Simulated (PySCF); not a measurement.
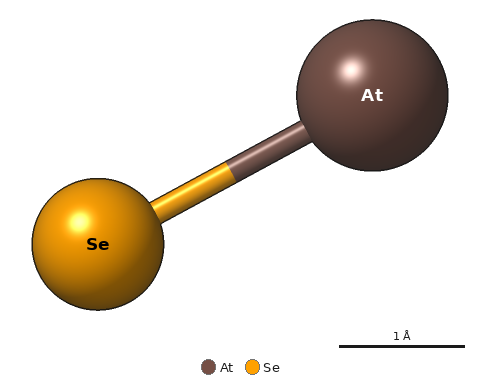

A diatomic species, drawn at its PBE/def2-SVP (UKS) bond length. The species has charge +1 and is a spin triplet. Singly occupied orbitals: π↑↑. Program: PySCF 2.14.0; At def2-SVP with ECP60, Se def2-SVP; scalar-relativistic core potentials.

Give the equilibrium distance, the harmonic wavenumber and the dissociation energy to ground-configuration atoms with PBE/def2-SVP (UKS); SCS-MP2/def2-SVP (UHF).

The species is SeAt(+).

| level | r_e (Å) | ω_e (cm⁻¹) | D_e (eV) |
| --- | --- | --- | --- |
| PBE/def2-SVP (UKS) | 2.500 | 264 | 4.08 |
| SCS-MP2/def2-SVP (UHF) | 2.464 | 290 | 2.60 |
